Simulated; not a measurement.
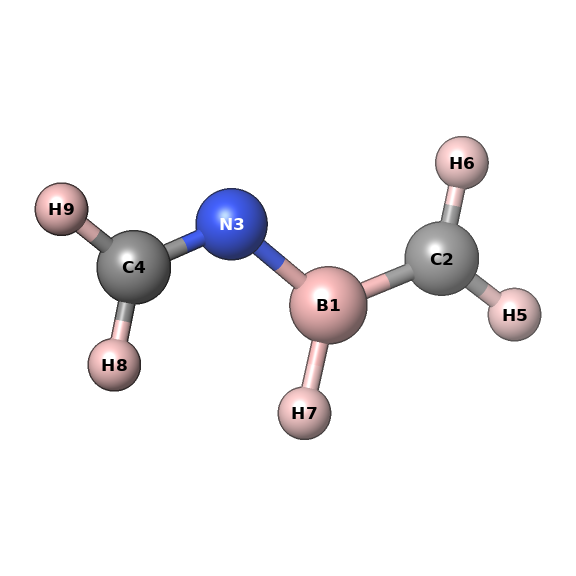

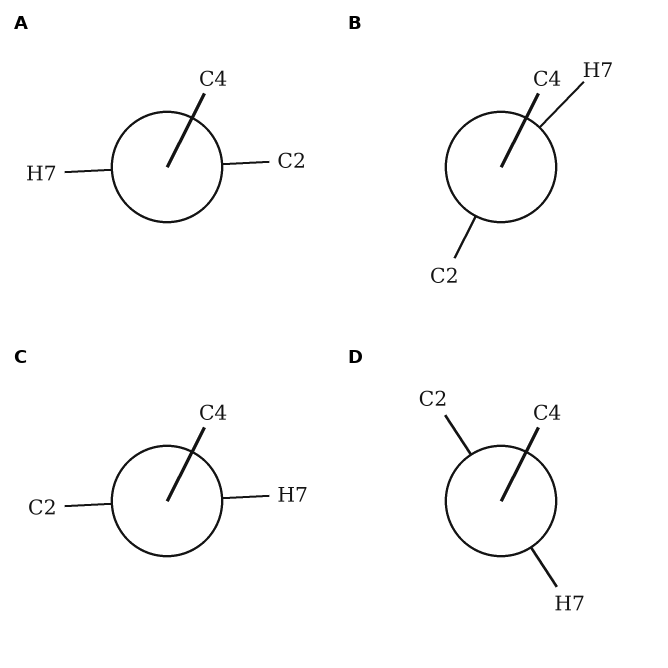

Atoms fade into the background with distance from the viewer. Bonds that would overlap in a projection are set slightly apart. Charge −1, singlet. The computed structure is the end point of a PBE0-D4/def2-TZVPD optimisation. No frequency run is at hand to confirm it as a minimum.

Which Newman projection shows the view along N3–B1, with N3 in front?

Answer. B. The torsion angle C4–N3–B1–C2 is 180°, antiperiplanar (anti).

Run time: the PBE0-D4/def2-TZVPD run behind this (9 atoms in its input) needed 32 s of wall time on 2 threads of Arm Neoverse V1. The host was shared with other jobs. The program was a development build.
